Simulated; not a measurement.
# C monolayer: optical mode 3 E2g single part against strain, fitted and tested on a withheld row

System: C monolayer, 2 C in the cell. From the study “C monolayer under uniaxial strain along the armchair direction, normal to a, with the width clamped”.

Method: DFT PBEsol, scalar-relativistic, plane waves, PAW; PAW set soft_1. Settings shared by all rows: cutoff 420 eV. The width is clamped, so the contraction across the strain that a free sheet shows is left out. These are harmonic frequencies at zero temperature: anharmonic shifts, linewidths and thermal expansion are left out. The starting cell was built on a prototype and not taken from a measurement. The PAW files were made for PBE; the program adapts parts of them to the functional of the run, but their partial waves stay those of PBE, an approximation that was not tested in this session. Only the zone centre was solved, so an instability at another wavevector cannot show here.

Optical modes are counted from below at rest and tracked from member to member by their patterns, and modes that stay within 0.3 cm⁻¹ of each other stand once; the cell is clamped and the atoms are relaxed.

Results; the value marked ? is withheld:

```csv
strain (%),optical mode 3 E2g single part (cm⁻¹)
-3,1631.6
-2,1604.1
-1,1577.3
0,1553.6
1,1533.1
2,1515.5
3,?
4,1485.5
5,1470.6
```

Q: What optical mode 3 E2g single part should the row at strain = 3 % hold? Fit a suitable law to the other rows.

**Law.** A mode that keeps its pattern shifts smoothly with strain, linearly at first; a cubic holds the slope and its change. In symbols, ω = c0 + c1 x + c2 x² + c3 x³, x in %, with optical mode 3 E2g single part in cm⁻¹.

**Fit.** Least squares on 8 rows gives c0 = 1554.09, c1 = -21.662, c2 = 1.2922 and c3 = -0.05562.

| strain (%) | computed | fit | computed − fit |
| --- | --- | --- | --- |
| -3 | 1631.6 | 1632.21 | -0.61 |
| -2 | 1604.1 | 1603.03 | 1.07 |
| -1 | 1577.3 | 1577.10 | 0.20 |
| 0 | 1553.6 | 1554.09 | -0.49 |
| 1 | 1533.1 | 1533.66 | -0.56 |
| 2 | 1515.5 | 1515.49 | 0.01 |
| 4 | 1485.5 | 1484.56 | 0.94 |
| 5 | 1470.6 | 1471.13 | -0.53 |

At zero strain the mode shifts by -21.7 cm⁻¹, or -1.39 %, for each percent of strain.

**Prediction.** At strain = 3 % the law predicts 1499.23 cm⁻¹. The computed value is 1498.6 cm⁻¹, 0.63 below the prediction (under 0.1 % of it). The row lies between fitted rows, so this is an interpolation. The miss is about equal to the rms residual of the fit, 0.64.

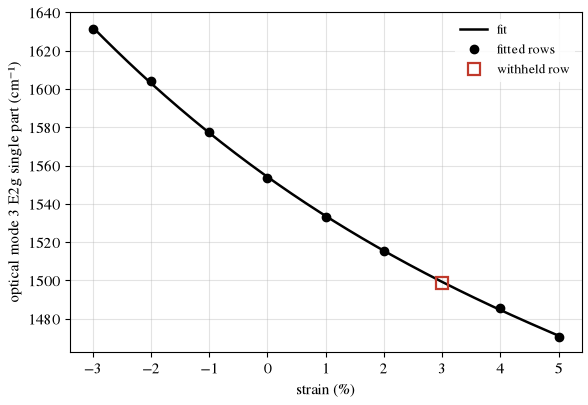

The rows, the fitted law and the withheld row.

Wall times in the study that this comes from, which may hold more runs than are used here (PBEsol, C, 2 atoms, cutoff 420 eV), all on 4 threads of Arm Neoverse V1, shared host:

| run | k-mesh | runs | wall time |
| --- | --- | --- | --- |
| cell relaxation | 21×21×1 | 1 | 5.5 s |
| cell relaxation | 24×24×1 | 1 | 5.1 s |
| DFPT phonons | 24×24×1 | 9 | 13 to 19 s each |
| relaxation of atoms | 24×24×1 | 8 | 13 to 17 s each |

[Logs are printed without paths, hosts, clocks, repeated set-up lines and the standing remarks that a program may print on its own settings, such as how far it seeks lower states.]

[Hosts, paths, dates, database ids (printed as entryN), source tags and the programs' standing remarks are cut or masked in the printed files.]
